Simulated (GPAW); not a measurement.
**Property calculation, with input and output: CH3B**

- system: CH3B, multiplicity 3, SMILES B[CH]
- method: PBE/dzp, UKS, scalar-relativistic datasets (GPAW 26.7.0)

The geometry comes from this level: GFN2-xTB.

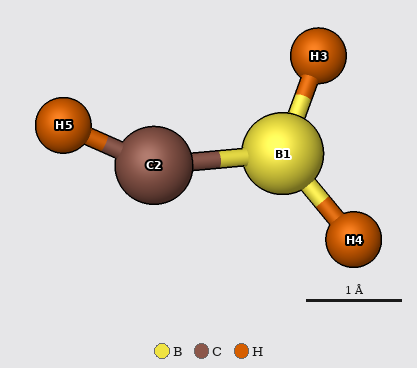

Fig. 1: The structure as given in the input (ball-and-stick view, seen at a tilt; atoms are numbered from 1 in the order of the input). Bond lengths as drawn: B–C 1.46 Å, B–H 1.17 to 1.18 Å and C–H 1.07 Å.

**The input (mol.py)**
```python
import numpy as np
from ase import Atoms
from ase.units import Debye
from gpaw import GPAW

# Set up the molecule
mol = Atoms('BCHHH',
    positions=[[ -0.352450,  -0.401400,  -0.071360],
               [  0.507540,   0.779550,  -0.141970],
               [ -0.308550,  -1.118250,   0.866820],
               [ -1.104620,  -0.672740,  -0.931370],
               [  1.258080,   1.412850,   0.277880]])
mol.center(vacuum=4.5)
mol.set_initial_magnetic_moments([1.0, 1.0, 0.0, 0.0, 0.0])

# DFT calculator
gpaw_calc = GPAW(mode='lcao',
                 basis='dzp',
                 h=0.18,
                 xc='PBE',
                 occupations={'name': 'fermi-dirac', 'width': 0.0, 'fixmagmom': True},
                 maxiter=150,
                 symmetry='off',
                 txt='-')
mol.calc = gpaw_calc

energy = mol.get_potential_energy()
print(f'Energy = {energy:.5f} eV')
forces = mol.get_forces()
print('Forces (eV/Ang)')
for symbol, f in zip(mol.symbols, forces):
    print(f'{symbol:2} {f[0]:9.4f} {f[1]:9.4f} {f[2]:9.4f}')
dipole = mol.get_dipole_moment() / Debye
print(f'Dipole: {np.linalg.norm(dipole):.3f} D')
print('Moments:', mol.get_magnetic_moments().round(3))
```

Command:
```bash
python3 mol.py
```

**Log**
```
__  _  _
 | _ |_)|_||  |
 |__||  | ||/\| - 26.7.0

units:  Angstrom and eV
cores:  1
OpenMP: False

Versions:
  Python: 3.12.14
  ASE:    3.29.0
  Numpy:  2.5.5
  Scipy:  1.18.1
  Libxc:  7.0.0

Input parameters:
  mode=LCAO(),
  basis={'default': 'dzp'},
  h=0.18,
  maxiter=150,
  occupations=Occupations(name='fermi-dirac', width=0.0, fixmagmom=True),
  symmetry=Symmetry(point_group=False, time_reversal=False),
  xc=XC(name='PBE')
        .---------------------------.
       /|                           |
      / |                           |
     /  |                           |
    /   |                           |
   /    |                           |
  /     |                           |
 *      |                           |
 |      |                           |
 |      |             H             |
 |      |        H  C               |
 |      |                           |
 |      |      H                    |
 |      .---------------------------.
 |     /                           /
 |    /                           /
 |   /                           /
 |  /                           /
 | /                           /
 |/                           /
 *---------------------------*

Atoms  # Å, Bohr magnetons
|   | symbol |        x |        y |        z |    initial magnetic moments |
|---|--------|----------|----------|----------|-----------------------------|
| 0 |      B | 5.252170 | 5.216850 | 5.360010 | ( 0.0000,  0.0000,  1.0000) |
| 1 |      C | 6.112160 | 6.397800 | 5.289400 | ( 0.0000,  0.0000,  1.0000) |
| 2 |      H | 5.296070 | 4.500000 | 6.298190 | ( 0.0000,  0.0000,  0.0000) |
| 3 |      H | 4.500000 | 4.945510 | 4.500000 | ( 0.0000,  0.0000,  0.0000) |
| 4 |      H | 6.862700 | 7.031100 | 5.709250 | ( 0.0000,  0.0000,  0.0000) |

Unit cell  # Å
| periodic |         x |         y |         z |   lengths |    angles |
|----------|-----------|-----------|-----------|-----------|-----------|
|       no | 11.362700 |  0.000000 |  0.000000 | 11.362700 | 90.000000 |
|       no |  0.000000 | 11.531100 |  0.000000 | 11.531100 | 90.000000 |
|       no |  0.000000 |  0.000000 | 10.798190 | 10.798190 | 90.000000 |

Number of symmetries: 1
Symmetry operations  # r_c * U_cc + t_c -> r_c
|   | kind |            matrix            |
|---|------|------------------------------|
| 0 |  E   |  1, 0, 0,  0, 1, 0,  0, 0, 1 |

BZ-sampling:
  Number of BZ points: 1
  Number of IBZ points: 1

  Monkhorst-Pack size: [1, 1, 1]
  Monkhorst-Pack shift: [0, 0, 0]

K-points  # in reciprocal-cell coordinates
|   |                                coordinates |     weight |
|---|--------------------------------------------|------------|
| 0 | (  0.00000000,   0.00000000,   0.00000000) | 1.00000000 |

basis functions: 41
Spin-components: 2 (collinear spins)
Bands:           11
Projectors:      19
Spin-degeneracy: 1
Datatype:        <class 'float'>

  Storage: CPU
  Wave functions: 7_216 bytes (7_216 per core)

Parallelization:
  kpt:    1
  domain: 1
  band:   1

Density:
  Valence electrons: 10.0
  Components: 2
  Grid points: [64 64 60]
  Charge: 0.0  # |e|

Potential:
  Grid points: [64 64 60]

species:
  B:
    name:    Boron
    Z:       5.0
    valence: 3
    core:    2
    charge:  0.0  # [|e|]
    file:    B.PBE.gz
    compensation charges:
      type: gauss
      rc: 0.20  # [Å]
      lmax: 2
    cutoffs:
      filter: 1.14  # [Å]
      core: 1.38  # [Å]
    projectors
    | kind |    occ | energy [eV] | rcut [Å] |
    |------|--------|-------------|----------|
    |   2s |  2.000 |      -9.443 |    0.635 |
    |   2p |  1.000 |      -3.606 |    0.635 |
    |    s |        |      17.768 |    0.635 |
    |    p |        |      23.605 |    0.635 |
    |    d |        |       0.000 |    0.635 |

    LCAO basis set for B:
      Name: dzp
      File: B.dzp.basis.gz
      Number of radial functions: 5
      Number of spherical harmonics: 13
        l=0, rc=6.6719 Bohr: 2s-sz confined orbital
        l=1, rc=8.2188 Bohr: 2p-sz confined orbital
        l=0, rc=3.7500 Bohr: 2s-dz split-valence wave
        l=1, rc=4.6094 Bohr: 2p-dz split-valence wave
        l=2, rc=8.2188 Bohr: d-type Gaussian polarization
      Number of RI-basis functions 0

  C:
    name:    Carbon
    Z:       6.0
    valence: 4
    core:    2
    charge:  0.0  # [|e|]
    file:    C.PBE.gz
    compensation charges:
      type: gauss
      rc: 0.20  # [Å]
      lmax: 2
    cutoffs:
      filter: 1.14  # [Å]
      core: 1.14  # [Å]
    projectors
    | kind |    occ | energy [eV] | rcut [Å] |
    |------|--------|-------------|----------|
    |   2s |  2.000 |     -13.751 |    0.635 |
    |   2p |  2.000 |      -5.284 |    0.635 |
    |    s |        |      13.461 |    0.635 |
    |    p |        |      21.927 |    0.635 |
    |    d |        |       0.000 |    0.635 |

    LCAO basis set for C:
      Name: dzp
      File: C.dzp.basis.gz
      Number of radial functions: 5
      Number of spherical harmonics: 13
        l=0, rc=5.5469 Bohr: 2s-sz confined orbital
        l=1, rc=6.6719 Bohr: 2p-sz confined orbital
        l=0, rc=3.0312 Bohr: 2s-dz split-valence wave
        l=1, rc=3.7500 Bohr: 2p-dz split-valence wave
        l=2, rc=6.6719 Bohr: d-type Gaussian polarization
      Number of RI-basis functions 0

  H:
    name:    Hydrogen
    Z:       1.0
    valence: 1
    core:    0
    charge:  0.0  # [|e|]
    file:    H.PBE.gz
    compensation charges:
      type: gauss
      rc: 0.15  # [Å]
      lmax: 2
    cutoffs:
      filter: 0.85  # [Å]
      core: 0.53  # [Å]
    projectors
    | kind |    occ | energy [eV] | rcut [Å] |
    |------|--------|-------------|----------|
    |   1s |  1.000 |      -6.494 |    0.476 |
    |    s |        |      20.717 |    0.476 |
    |    p |        |       0.000 |    0.476 |

    LCAO basis set for H:
      Name: dzp
      File: H.dzp.basis.gz
      Number of radial functions: 3
      Number of spherical harmonics: 5
        l=0, rc=6.4219 Bohr: 1s-sz confined orbital
        l=0, rc=3.6094 Bohr: 1s-dz split-valence wave
        l=1, rc=6.4219 Bohr: p-type Gaussian polarization
      Number of RI-basis functions 0

Reference energy: -1734.588169  # eV

eigensolver:
  <gpaw.new.lcao.eigensolver.LCAOEigensolver object at 0x7faf823a3860>
density mixing:
  MSR1-Mixer
  Pratt-step length: 0.05
  Maximum mixing coefficient: 0.75
  Old densities: 10
  SVD Regularization: 0.005
  Good broyden scale: 1.0
  Trust region scale: 1.0
  Backstep threshold: 4.0
  History deletion threshold: 6.0
  Fourier metric: weight=20.0, sigma=0.015

occupation numbers:
  Fixed magnetic moment: 2.000
  # Zero width

FastPoissonSolver using
    Stencil: 6*3+1=19 point O(h^6) finite-difference Laplacian
    FFT axes: []
    FST axes: [np.int64(2), np.int64(0), np.int64(1)]

xc functional:
  name: PBE with 2 nearest neighbor stencil
interpolation: tri-quintic # 5. degree polynomial

        .---------------------------.
       /|                           |
      / |                           |
     /  |                           |
    /   |                           |
   /    |                           |
  /     |                           |
 *      |                           |
 |      |                           |
 |      |             H             |
 |      |        H  C               |
 |      |                           |
 |      |      H                    |
 |      .---------------------------.
 |     /                           /
 |    /                           /
 |   /                           /
 |  /                           /
 | /                           /
 |/                           /
 *---------------------------*

Atoms  # Å, Bohr magnetons
|   | symbol |        x |        y |        z |    initial magnetic moments |
|---|--------|----------|----------|----------|-----------------------------|
| 0 |      B | 5.252170 | 5.216850 | 5.360010 | ( 0.0000,  0.0000,  1.0000) |
| 1 |      C | 6.112160 | 6.397800 | 5.289400 | ( 0.0000,  0.0000,  1.0000) |
| 2 |      H | 5.296070 | 4.500000 | 6.298190 | ( 0.0000,  0.0000,  0.0000) |
| 3 |      H | 4.500000 | 4.945510 | 4.500000 | ( 0.0000,  0.0000,  0.0000) |
| 4 |      H | 6.862700 | 7.031100 | 5.709250 | ( 0.0000,  0.0000,  0.0000) |

Unit cell  # Å
| periodic |         x |         y |         z |   lengths |    angles |
|----------|-----------|-----------|-----------|-----------|-----------|
|       no | 11.362700 |  0.000000 |  0.000000 | 11.362700 | 90.000000 |
|       no |  0.000000 | 11.531100 |  0.000000 | 11.531100 | 90.000000 |
|       no |  0.000000 |  0.000000 | 10.798190 | 10.798190 | 90.000000 |

Number of symmetries: 1
Symmetry operations  # r_c * U_cc + t_c -> r_c
|   | kind |            matrix            |
|---|------|------------------------------|
| 0 |  E   |  1, 0, 0,  0, 1, 0,  0, 0, 1 |

BZ-sampling:
  Number of BZ points: 1
  Number of IBZ points: 1

  Monkhorst-Pack size: [1, 1, 1]
  Monkhorst-Pack shift: [0, 0, 0]

K-points  # in reciprocal-cell coordinates
|   |                                coordinates |     weight |
|---|--------------------------------------------|------------|
| 0 | (  0.00000000,   0.00000000,   0.00000000) | 1.00000000 |

basis functions: 41
Spin-components: 2 (collinear spins)
Bands:           11
Projectors:      19
Spin-degeneracy: 1
Datatype:        <class 'float'>

  Storage: CPU
  Wave functions: 7_216 bytes (7_216 per core)

Parallelization:
  kpt:    1
  domain: 1
  band:   1

Density:
  Valence electrons: 10.0
  Components: 2
  Grid points: [64 64 60]
  Charge: 0.0  # |e|

Potential:
  Grid points: [64 64 60]

species:
  B:
    name:    Boron
    Z:       5.0
    valence: 3
    core:    2
    charge:  0.0  # [|e|]
    file:    B.PBE.gz
    compensation charges:
      type: gauss
      rc: 0.20  # [Å]
      lmax: 2
    cutoffs:
      filter: 1.14  # [Å]
      core: 1.38  # [Å]
    projectors
    | kind |    occ | energy [eV] | rcut [Å] |
    |------|--------|-------------|----------|
    |   2s |  2.000 |      -9.443 |    0.635 |
    |   2p |  1.000 |      -3.606 |    0.635 |
    |    s |        |      17.768 |    0.635 |
    |    p |        |      23.605 |    0.635 |
    |    d |        |       0.000 |    0.635 |

    LCAO basis set for B:
      Name: dzp
      File: B.dzp.basis.gz
      Number of radial functions: 5
      Number of spherical harmonics: 13
        l=0, rc=6.6719 Bohr: 2s-sz confined orbital
        l=1, rc=8.2188 Bohr: 2p-sz confined orbital
        l=0, rc=3.7500 Bohr: 2s-dz split-valence wave
        l=1, rc=4.6094 Bohr: 2p-dz split-valence wave
        l=2, rc=8.2188 Bohr: d-type Gaussian polarization
      Number of RI-basis functions 0

  C:
    name:    Carbon
    Z:       6.0
    valence: 4
    core:    2
    charge:  0.0  # [|e|]
    file:    C.PBE.gz
    compensation charges:
      type: gauss
      rc: 0.20  # [Å]
      lmax: 2
    cutoffs:
      filter: 1.14  # [Å]
      core: 1.14  # [Å]
    projectors
    | kind |    occ | energy [eV] | rcut [Å] |
    |------|--------|-------------|----------|
    |   2s |  2.000 |     -13.751 |    0.635 |
    |   2p |  2.000 |      -5.284 |    0.635 |
    |    s |        |      13.461 |    0.635 |
    |    p |        |      21.927 |    0.635 |
    |    d |        |       0.000 |    0.635 |

    LCAO basis set for C:
      Name: dzp
      File: C.dzp.basis.gz
      Number of radial functions: 5
      Number of spherical harmonics: 13
        l=0, rc=5.5469 Bohr: 2s-sz confined orbital
        l=1, rc=6.6719 Bohr: 2p-sz confined orbital
        l=0, rc=3.0312 Bohr: 2s-dz split-valence wave
        l=1, rc=3.7500 Bohr: 2p-dz split-valence wave
        l=2, rc=6.6719 Bohr: d-type Gaussian polarization
      Number of RI-basis functions 0

  H:
    name:    Hydrogen
    Z:       1.0
    valence: 1
    core:    0
    charge:  0.0  # [|e|]
    file:    H.PBE.gz
    compensation charges:
      type: gauss
      rc: 0.15  # [Å]
      lmax: 2
    cutoffs:
      filter: 0.85  # [Å]
      core: 0.53  # [Å]
    projectors
    | kind |    occ | energy [eV] | rcut [Å] |
    |------|--------|-------------|----------|
    |   1s |  1.000 |      -6.494 |    0.476 |
    |    s |        |      20.717 |    0.476 |
    |    p |        |       0.000 |    0.476 |

    LCAO basis set for H:
      Name: dzp
      File: H.dzp.basis.gz
      Number of radial functions: 3
      Number of spherical harmonics: 5
        l=0, rc=6.4219 Bohr: 1s-sz confined orbital
        l=0, rc=3.6094 Bohr: 1s-dz split-valence wave
        l=1, rc=6.4219 Bohr: p-type Gaussian polarization
      Number of RI-basis functions 0

Reference energy: -1734.588169  # eV

eigensolver:
  <gpaw.new.lcao.eigensolver.LCAOEigensolver object at 0x7faf8013c0b0>
density mixing:
  MSR1-Mixer
  Pratt-step length: 0.05
  Maximum mixing coefficient: 0.75
  Old densities: 10
  SVD Regularization: 0.005
  Good broyden scale: 1.0
  Trust region scale: 1.0
  Backstep threshold: 4.0
  History deletion threshold: 6.0
  Fourier metric: weight=20.0, sigma=0.015

occupation numbers:
  Fixed magnetic moment: 2.000
  # Zero width

FastPoissonSolver using
    Stencil: 6*3+1=19 point O(h^6) finite-difference Laplacian
    FFT axes: []
    FST axes: [np.int64(2), np.int64(0), np.int64(1)]

xc functional:
  name: PBE with 2 nearest neighbor stencil
interpolation: tri-quintic # 5. degree polynomial

Initialization done in: 19.875 s

convergence criteria:
- Maximum [total energy] change in last 3 cyles: 0.0005 eV / valence electron
- Maximum integral of absolute [dens]ity change: 0.0001 electrons / valence electron
- Maximum integral of absolute [eigenst]ate change: 4e-08 eV^2 / valence electron
maximum number of iterations: 150

SCF iterations
|iter     |     time |      energy | eigst |  dens |  magmom |
|---------|----------|-------------|-------|-------|---------|
|iter:   1| 00:00:20 |  -21.778323 |      c|       |  +1.9976|
|iter:   2| 00:00:25 |  -21.636809 |      c| -0.46 |  +1.9977|
|iter:   3| 00:00:28 |  -20.933211 |      c| -0.48 |  +1.9994|
|iter:   4| 00:00:32 |  -20.966918 |      c| -1.11 |  +1.9998|
|iter:   5| 00:00:36 |  -20.975453 |      c| -1.60 |  +2.0000|
|iter:   6| 00:00:40 |  -20.977125 |      c| -2.00 |  +2.0000|
|iter:   7| 00:00:44 |  -20.977393c|      c| -2.36 |  +2.0000|
|iter:   8| 00:00:48 |  -20.977418c|      c| -2.89 |  +2.0000|
|iter:   9| 00:00:52 |  -20.977420c|      c| -3.51 |  +2.0000|
|iter:  10| 00:00:55 |  -20.977420c|      c| -4.18c|  +2.0000|

Converged in 10 steps
SCF loop duration: 35.592 s (3.559 s/step)
Energy contributions relative to reference atoms: (reference = -1734.588169)

Energy contributions:
  Kinetic:          22.137338
  Coulomb:         -21.804732
  Zero:              0.079425
  External:          0.000000
  Xc:              -21.389452
  Entropy:           0.000000
  Spinorbit:         0.000000
  ----------------------------
  Free energy:     -20.977420
  Extrapolated:    -20.977420

dipole moment: (0.159302, 0.156179, 0.062689)  # |e|*Ang

Total magnetic moment: (0.000000, 0.000000, 2.000017)

Local magnetic moments
|        x |        y |         z |
|----------|----------|-----------|
| 0.000000 | 0.000000 |  0.040522 |  # B    0
| 0.000000 | 0.000000 |  0.539208 |  # C    1
| 0.000000 | 0.000000 |  0.026281 |  # H    2
| 0.000000 | 0.000000 |  0.015270 |  # H    3
| 0.000000 | 0.000000 | -0.006278 |  # H    4

Fermi levels: -2.001, -5.077
Eigenvalues  # (at kpt = [0.000, 0.000, 0.000])
| band index |      eig [eV] | occ [0-1] |      eig [eV] | occ [0-1] |
|------------|---------------|-----------|---------------|-----------|
|          0 |       -17.179 |     1.000 |       -15.544 |     1.000 |
|          1 |       -12.619 |     1.000 |       -12.104 |     1.000 |
|          2 |        -9.688 |     1.000 |        -9.166 |     1.000 |
|          3 |        -8.849 |     1.000 |        -8.349 |     1.000 |
|          4 |        -7.006 |     1.000 |        -4.801 |     0.000 |
|          5 |        -5.354 |     1.000 |        -2.776 |     0.000 |
|          6 |        -1.226 |     0.000 |         0.185 |     0.000 |
|          7 |         2.437 |     0.000 |         3.032 |     0.000 |
|          8 |         3.758 |     0.000 |         4.038 |     0.000 |
|          9 |         4.848 |     0.000 |         5.213 |     0.000 |
|         10 |         5.539 |     0.000 |         5.720 |     0.000 |

Gap: 1.549 eV
Transition (v -> c):
  (s=1, k=0, n=5, [0.00, 0.00, 0.00]) -> (s=0, k=0, n=6, [0.00, 0.00, 0.00])
No difference between direct/indirect transitions
vacuum-level: 0.000  # V
Energy = -20.97742 eV

Forces  # eV/Ang
|        x |        y |        z |
|----------|----------|----------|
| -0.09894 | -0.25041 |  0.16482 |  # B    0
| -0.06203 |  0.56969 | -0.80673 |  # C    1
|  0.03461 | -0.78460 |  1.00965 |  # H    2
| -0.86212 | -0.29968 | -1.00152 |  # H    3
|  1.00103 |  0.77584 |  0.64004 |  # H    4

Force computation time: 0.721  # s
Forces (eV/Ang)
B    -0.0989   -0.2504    0.1648
C    -0.0620    0.5697   -0.8067
H     0.0346   -0.7846    1.0097
H    -0.8621   -0.2997   -1.0015
H     1.0010    0.7758    0.6400
Dipole: 1.113 D
Moments: [ 0.041  0.539  0.026  0.015 -0.006]
```

**Summary**

- outcome: converged
- energy relative to the program's reference atoms: −20.9774 eV
- basis functions: 41
- largest force: 1.419 eV/Å
- dipole moment: 1.11 D
- hardware: 1 thread of AMD EPYC (Zen 3), 189 GiB of memory available, shared host
- wall time: 58 s
- peak memory: 0.87 GiB
